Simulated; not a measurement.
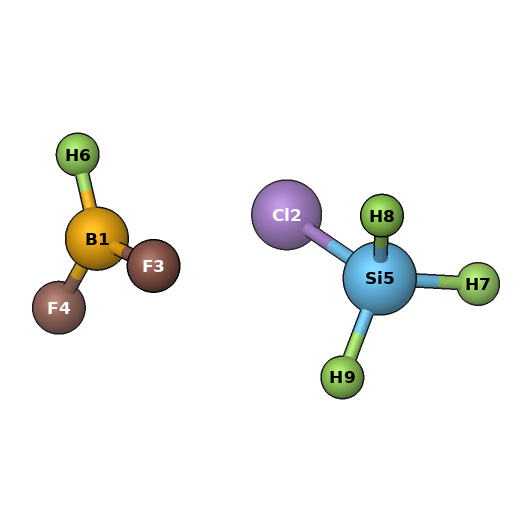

The geometry was computed by an optimisation with PBE0-D4/def2-TZVP.

Question: What is the geometry at B1?

Answer: B1 has 3 neighbours (F3 at 1.32, F4 at 1.31, H6 at 1.19 Å); the arrangement is trigonal planar.

Question: What is the geometry at Si5?

Answer: Si5 has 4 neighbours (Cl2 at 2.06, H7 at 1.48, H8 at 1.48, H9 at 1.48 Å); the arrangement is tetrahedral.

The PBE0-D4/def2-TZVP run behind this (9 atoms in its input) took 12 min (wall time) on 4 threads of Intel Xeon at 2.5 GHz. The host was shared, and the program was a development build.
